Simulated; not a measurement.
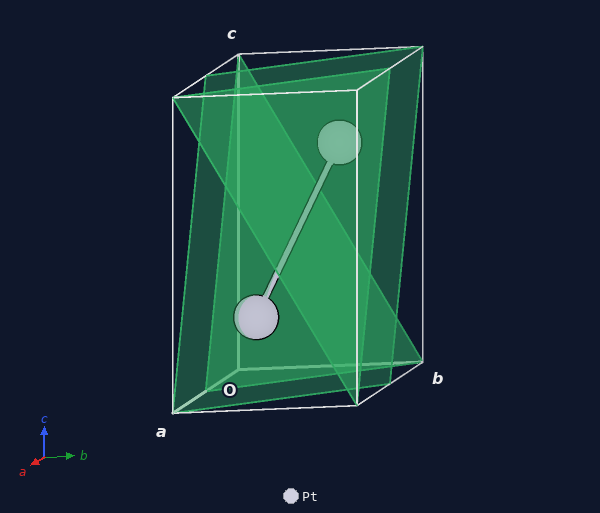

Crystal: Pt, the input geometry of an electronic-structure calculation (not necessarily at equilibrium); the starting structure was generated, so it need not be a known form of this composition. Every member of one family of equally spaced planes, hx + ky + lz = a whole number, that cuts the unit cell is shaded (one member passes through the origin O, touching the cell only at an edge or corner). Geometry calculated from the standardised cell; symmetry tolerance 0.002 Å.

a = 2.732 Å, b = 2.732 Å, c = 4.769 Å, α = 90.00°, β = 90.00°, γ = 120.00°.

Index the planes.

(2 1 1), in four indices (2 1 −3 1); the opposite sign names the same planes. The member next to the origin meets the axes a at 1/2, b at 1, c at 1.

What is the spacing?

d = 0.879 Å.

Which atoms of the cell lie in these planes (within 0.03 Å)?

No atom.

The space group is P6_3/mmc, No. 194. How many reflections hkl are equivalent to this one (itself included), and does it occur?

24 reflections are equivalent in the Laue class 6/mmm. The space group allows the reflection.

Timing: the r2SCAN single point behind this (2 atoms in its input) took 31 s of wall time on 2 threads (processor not recorded). The program was a development build.
